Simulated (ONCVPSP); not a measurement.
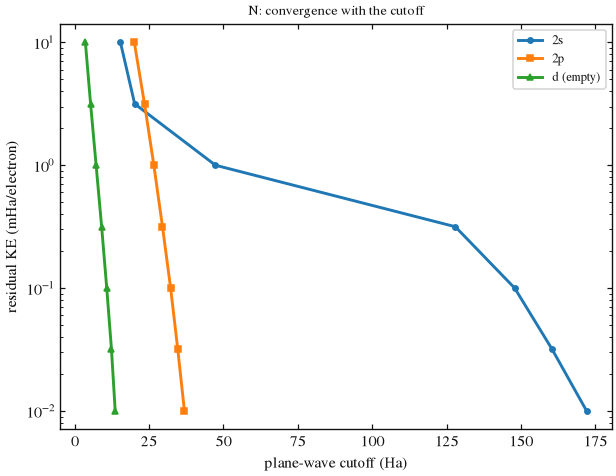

*Residual kinetic energy of the pseudo-waves (the first of each channel, and further valence shells) beyond the plane-wave cutoff, as the generator prints it.*

- Hardest wave at 1 mHa per electron: 2s, with rc = 1.05 bohr and qcut = 6.2 1/bohr. The optimisation minimises, but can't always remove, the kinetic energy above qcut²/2 = 19.2 Ha, and a larger rc would as a rule soften the wave at some cost in transferability.
- Cutoffs for the occupied states: 47 Ha for 1 mHa and 148 Ha for 0.1 mHa per electron. The first is set by 2s.
- Cutoffs for 1 mHa per electron: 2s: 47 Ha; 2p: 27 Ha; d (empty): 7.2 Ha.

## Run report: N, pseudopotential generation

System: nitrogen (N, Z = 7), core [He], reference valence 2s2 2p1.5 (an ion of charge +1.5), valence charge 5.
Method: ONCV potential, LDA (Perdew-Wang 92), scalar-relativistic, made with ONCVPSP 4.0.1.

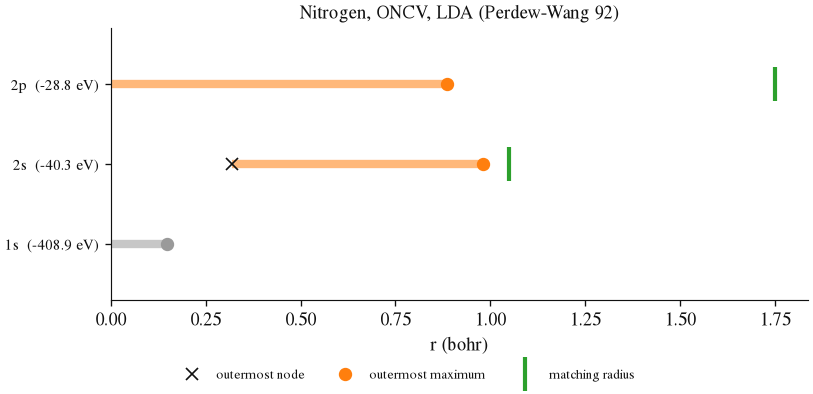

*Outer shells of the all-electron reference atom: each bar runs from the outermost node (or the nucleus) to the outermost maximum of u(r); the tick is the radius chosen for the pseudo-wave. Shells without a tick have no pseudo-wave of their own. Levels, nodes and maxima are from ld1.x, scalar-relativistic.*

- Radii against the shells: 2s: 1.05 bohr, outside the maximum; 2p: 1.75 bohr, outside the maximum.

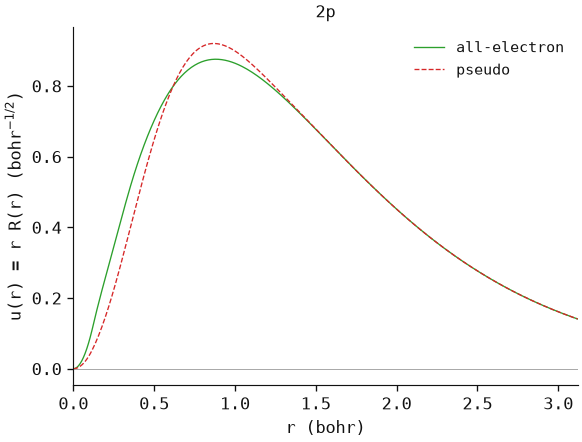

*Partial waves u(r) = r R(r), all-electron (solid) and pseudo (dashed). Reference configuration 2s2 2p1.5.*

- Matching radii: 2p at 1.75 bohr. The curves merge smoothly, so the plot gives these only roughly.
- Nodes of the pseudo-waves: 2p has no node.
- Cutoffs needed: 47 Ha (loose) and 148 Ha (tight), as the cutoffs at which the residual kinetic energy of the hardest occupied pseudo-wave falls to 1 and 0.1 mHa per electron.

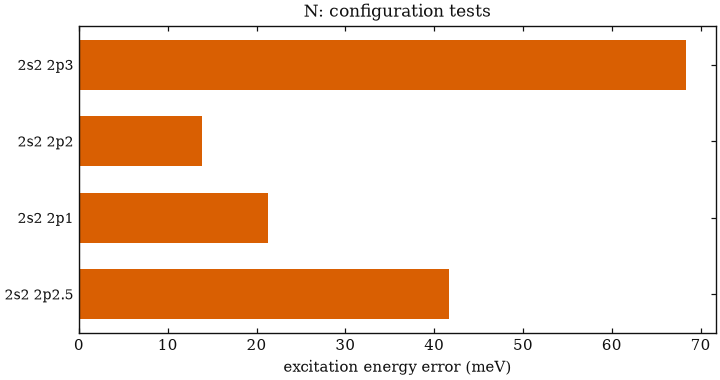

*Errors, all-electron minus pseudo, of the energies of valence configurations relative to the unpolarised reference 2s2 2p1.5.*

- Worst configuration: 2s2 2p3 (neutral): the error is +68 meV on an all-electron energy of -26.12 eV relative to the reference, or 0.26 %.
- Configurations within 10 meV and within 50 meV: 0 and 3 of 4.
- Errors in meV: 2s2 2p3: +68; 2s2 2p2: +14; 2s2 2p1: +21; 2s2 2p2.5: +42.

These pictures come from the run below.

**Input file**
```
# ATOM AND REFERENCE CONFIGURATION
# atsym  z   nc   nv     iexc    psfile
  N 7.00    1    2  -001012      upf
#
#   n    l    f
    1    0    2.00
    2    0    2.00
    2    1    1.50
#
# PSEUDOPOTENTIAL AND OPTIMIZATION
# lmax
    2
#
#   l,   rc,      ep,       ncon, nbas, qcut
    0    1.05    0.00    4    8    6.20
    1    1.75    0.00    4    8    9.90
    2    2.40    0.06    4    7    6.20
#
# LOCAL POTENTIAL
# lloc, lpopt,  rc(5),   dvloc0
    0    5    1.05    0.00
#
# VANDERBILT-KLEINMAN-BYLANDER PROJECTORs
# l, nproj, debl
    0    0    3.30
    1    3    1.50
    2    1    1.40
#
# MODEL CORE CHARGE
# icmod, fcfact, rcfact
    3    5.25    1.70
#
# LOG DERIVATIVE ANALYSIS
# epsh1, epsh2, depsh
   -3.00    5.00    0.02
#
# OUTPUT GRID
# rlmax, drl
    6.00    0.01
#
# TEST CONFIGURATIONS
# ncnf
    4
# nvcnf
#   n    l    f
    2
    2    0    2.00
    2    1    3.00
#
    2
    2    0    2.00
    2    1    2.00
#
    2
    2    0    2.00
    2    1    1.00
#
    2
    2    0    2.00
    2    1    2.50
#
```

Command:
```bash
oncvpsp.x < N.dat > N.out
```

**Output (extracts)**
```
ONCVPSP  (Optimized Norm-Conservinng Vanderbilt PSeudopotential)
scalar-relativistic version 4.0.1

#   n    l    f        energy (Ha)
    1    0    2.00    -1.5027821E+01
    2    0    2.00    -1.4795878E+00
    2    1    1.50    -1.0602389E+00

Reference configufation results
  iterations    23
  all-electron total energy (Ha)   -5.30948334D+01

Begin loop to  construct optimized pseudo wave functions
and semi-local pseudopoentials for all angular momenta

Calculating optimized projector #   1

 for l=   0

    Fraction of norm inside rc  0.425889
    Optimizing pswf for qcut=   6.21 a_B^-1,  ecut=  19.29 Ha
    Residual kinetic energy error=  3.73D-03 Ha

    Energy error per electron        Cutoff
         Ha          eV             Ha
         0.01000     0.27211       15.38
         0.00100     0.02721       47.31
         0.00010     0.00272      147.91
         0.00001     0.00027      172.09

   Wellstate for l =  1  n =  4
     eigenvalue =   0.4398
     asymptotic potential =   0.9398
     half-point radius =  5.2080

   Wellstate for l =  1  n =  5
     eigenvalue =   1.9398
     asymptotic potential =   2.4398
     half-point radius =  4.1609

Calculating optimized projector #   1

 for l=   1

    Fraction of norm inside rc  0.838580
    Optimizing pswf for qcut=   9.90 a_B^-1,  ecut=  49.03 Ha
    Residual kinetic energy error=  1.49D-09 Ha

    Energy error per electron        Cutoff
         Ha          eV             Ha
         0.01000     0.27211       20.03
         0.00100     0.02721       26.60
         0.00010     0.00272       32.24
         0.00001     0.00027       36.89

Calculating optimized projector #   2

 for l=   1

    Fraction of norm inside rc  0.078490
    Optimizing pswf for qcut=   9.90 a_B^-1,  ecut=  49.03 Ha
    Residual kinetic energy error=  4.37D-09 Ha

    Energy error per electron        Cutoff
         Ha          eV             Ha
         0.01000     0.27211       17.53
         0.00100     0.02721       25.30
         0.00010     0.00272       31.86
         0.00001     0.00027       37.16

Calculating optimized projector #   3

 for l=   1

    Fraction of norm inside rc  0.105340
    Optimizing pswf for qcut=   9.90 a_B^-1,  ecut=  49.03 Ha
    Residual kinetic energy error=  4.98D-08 Ha

    Energy error per electron        Cutoff
         Ha          eV             Ha
         0.01000     0.27211       20.74
         0.00100     0.02721       28.70
         0.00010     0.00272       35.25
         0.00001     0.00027       40.59

   Wellstate for l =  2  n =  4
     eigenvalue =   0.0600
     asymptotic potential =   0.5600
     half-point radius = 10.3923

Calculating optimized projector #   1

 for l=   2

    Fraction of norm inside rc  0.133160
    Optimizing pswf for qcut=   6.19 a_B^-1,  ecut=  19.17 Ha
    Residual kinetic energy error=  1.93D-08 Ha

    Energy error per electron        Cutoff
         Ha          eV             Ha
         0.01000     0.27211        3.59
         0.00100     0.02721        7.20
         0.00010     0.00272       10.77
         0.00001     0.00027       13.61

Construct Vanderbilt / Kleinmman-Bylander projectors

B matrix Hermiticity error, ll=   1
   1   2   -4.4831E-05
   1   3    6.6376E-05
   2   3    2.8298E-05

  Orthonormal projector coefficients -8.2584E+00 -2.3086E+00 -5.3128E-01

Model core correction analysis
  based on d2Exc/dn_idn_j

d2excae - all-electron derivatives

   -6.609326D-02   -6.176262D-02
   -6.176522D-02   -6.326674D-02

d2excps - pseudofunction derivatives with no core correction

   -6.843516D-02   -6.807426D-02
   -6.807364D-02   -6.972340D-02

rms 2nd derivative error    5.630410E-03

rmatch, rhocmatch    0.4691    4.9983

Teter function model core charge with specified parameters

d2excps - pseudofunction derivatives with core correction

   -6.208641D-02   -6.066799D-02
   -6.066969D-02   -6.074248D-02

rms 2nd derivative error    2.491242E-03

Pseudoatom total energy   -8.733786

Diagnostic tests using Vanderbilt-Kleinman-Bylander pseudopotentials
  1 or more projectors used as specified by nproj input data

   l    rcore       rmatch      e in        delta e   norm test  slope test

   0   1.0519859   1.0839265  -1.4795878  -0.0000136   0.9999993   1.0000479

   1   1.7596904   1.8131184  -1.0602389  -0.0000027   1.0000403   1.0000486
   1   1.7596904   1.8131184   0.4397611   0.0000084   1.0000907   1.0000907
   1   1.7596904   1.8131184   1.9397611   0.0000231   1.0001383   1.0001383

   2   2.4017691   2.4746921   0.0600000   0.0000025   1.0000016   1.0000016

 Testing for bound ghosts
   n   l    E NL Schr. Eq   E Basis Diag.   E Cutoff

   2   1       -1.060242       -1.059916    127.67

   3   2       -0.163745       -0.132297     31.69

 Testing for highly-localized positive-energy ghosts
       l    <radius>/rc     E Basis Diag.   E Cutoff

Test configuration 0

   n   l     f        eae           eps        diff
   1   0  2.0000  -15.02782146
   2   0  2.0000   -1.47958777   -1.47960135   -1.36D-05
   2   1  1.5000   -1.06023895   -1.06024169   -2.75D-06

    Total energies and differences
      AE_ref= -5.30948334D+01  AE_tst= -5.30948334D+01  dif=  0.00D+00
      PS_ref= -8.73378583D+00  PS_tst= -8.73378583D+00  dif=  1.78D-15
      PSP excitation error= -1.78D-15

Test configuration 1

   n   l     f        eae           eps        diff
   1   0  2.0000  -14.02021223
   2   0  2.0000   -0.67696345   -0.67587786    1.09D-03
   2   1  3.0000   -0.26603821   -0.26770223   -1.66D-03

    Total energies and differences
      AE_ref= -5.30948334D+01  AE_tst= -5.40545669D+01  dif= -9.60D-01
      PS_ref= -8.73378583D+00  PS_tst= -9.69602674D+00  dif= -9.62D-01
      PSP excitation error=  2.51D-03

Test configuration 2

   n   l     f        eae           eps        diff
   1   0  2.0000  -14.64322031
   2   0  2.0000   -1.18520382   -1.18536749   -1.64D-04
   2   1  2.0000   -0.76502799   -0.76675303   -1.73D-03

    Total energies and differences
      AE_ref= -5.30948334D+01  AE_tst= -5.35499663D+01  dif= -4.55D-01
      PS_ref= -8.73378583D+00  PS_tst= -9.18942901D+00  dif= -4.56D-01
      PSP excitation error=  5.10D-04

Test configuration 3

   n   l     f        eae           eps        diff
   1   0  2.0000  -15.45785262
   2   0  2.0000   -1.79689495   -1.79592463    9.70D-04
   2   1  1.0000   -1.38248897   -1.37895580    3.53D-03

    Total energies and differences
      AE_ref= -5.30948334D+01  AE_tst= -5.24852504D+01  dif=  6.10D-01
      PS_ref= -8.73378583D+00  PS_tst= -8.12498462D+00  dif=  6.09D-01
      PSP excitation error=  7.82D-04

Test configuration 4

   n   l     f        eae           eps        diff
   1   0  2.0000  -14.30622751
   2   0  2.0000   -0.91637158   -0.91609034    2.81D-04
   2   1  2.5000   -0.49918215   -0.50130343   -2.12D-03

    Total energies and differences
      AE_ref= -5.30948334D+01  AE_tst= -5.38647275D+01  dif= -7.70D-01
      PS_ref= -8.73378583D+00  PS_tst= -9.50520711D+00  dif= -7.71D-01
      PSP excitation error=  1.53D-03
```

**Results in brief**

- outcome: generated
- cutoffs needed: 47 Ha and 148 Ha (the cutoffs at which the residual kinetic energy of the hardest occupied pseudo-wave falls to 1 and 0.1 mHa per electron)
- ghost test: no bound ghost flagged; no localised positive-energy state flagged
- largest excitation error: +68 meV (all-electron minus pseudo) for 2s2 2p3, out of 4 test configurations
- rms error of d²Exc/dni dnj: 5.63 mHa without and 2.49 mHa with the model core
- range over which the phases arctan(r R′/R) at the test radius agree within 0.05 rad (a looser test near the poles than one of phase shifts): s: up to about 3.5 Ha; p: over the whole range computed; d: up to about 2.0 Ha; f: not judged, local potential alone
- hardware: 1 CPU thread, shared host
- wall time: 2.9 s
